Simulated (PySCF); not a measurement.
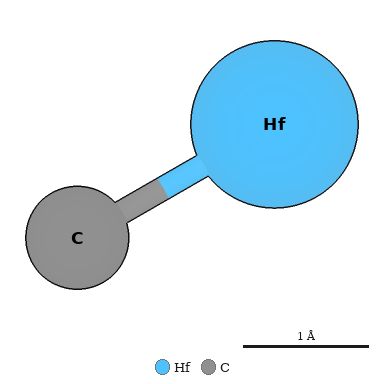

A diatomic species, drawn at its B97-3/def2-TZVPP bond length. The species is neutral and a spin singlet. Program: PySCF 2.14.0; Hf def2-TZVPP with ECP60, C def2-TZVPP; scalar-relativistic core potentials.

Give the equilibrium distance, the harmonic wavenumber and the dissociation energy to ground-configuration atoms with B97-3/def2-TZVPP; PBE0/def2-TZVPP; PW91/def2-TZVPP; r2SCAN/def2-TZVPP.

The species is CHf.

```tsv
level	r_e (Å)	ω_e (cm⁻¹)	D_e (eV)
B97-3/def2-TZVPP	1.835	871	4.12
PBE0/def2-TZVPP	1.823	878	4.41
PW91/def2-TZVPP	1.846	834	4.98
r2SCAN/def2-TZVPP	1.835	847	4.51
```

The determinant isn't a pure spin state (⟨S²⟩ up to 0.98).
